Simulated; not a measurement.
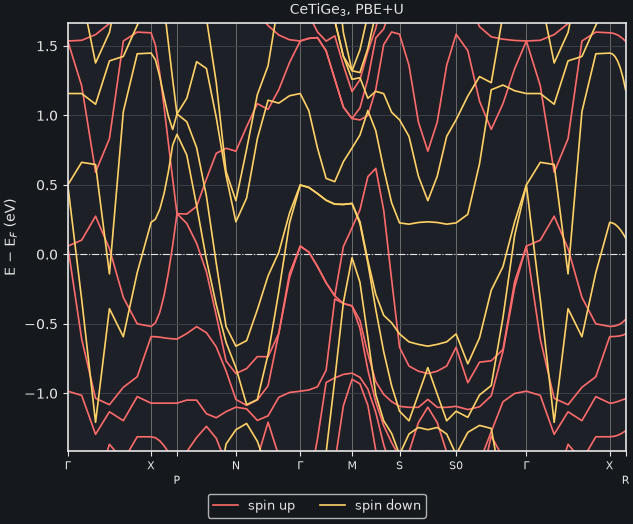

Band structure. Energies are counted from the Fermi level. The path runs straight from each named point to the next. The path has few k points, so lines between them are rough.

Which Bravais lattice do the labels of the path belong to?

Answer. A body-centred tetragonal lattice: the path Γ–X–P–N–Γ–M–S–S0–Γ–X–R runs through the special points of its Brillouin zone.

System: CeTiGe3, space group I4mm, 5 atoms in the cell, a structure borrowed from another compound; a = 4.34 Å, b = 4.34 Å, c = 5.81 Å, α = 68.09°, β = 68.09°, γ = 90.00°.

Method: DFT with PBE, PAW plane waves, Ueff = 2.94 eV on Ce f; Ueff = 6.1 eV on Ti d, spin-polarised, 6×6×6 k mesh, 420 eV cutoff, Fermi-Dirac smearing of 0.1 eV.

Metal, semiconductor or insulator?

Answer. A metal: bands cross the Fermi level along this path.

Which levels at R lie nearest to the Fermi level?

Answer. At R the nearest levels lie 0.47 eV below and 0.12 eV above the Fermi level.

The run may have settled in a state above the lowest, so this need not be the ground state. The structure was built from a prototype or by substitution, so it need not be a known phase. The cell is at 25 GPa in this functional.

The run behind this (5 atoms in its input) needed 6.7 min of wall time on one thread (processor not recorded). Command: `dft run input.yaml --threads 1 --pin off --max-ram 2560MiB --backend cpu --events-out ev --progress --plain --runs-dir out`. The program was a development build.
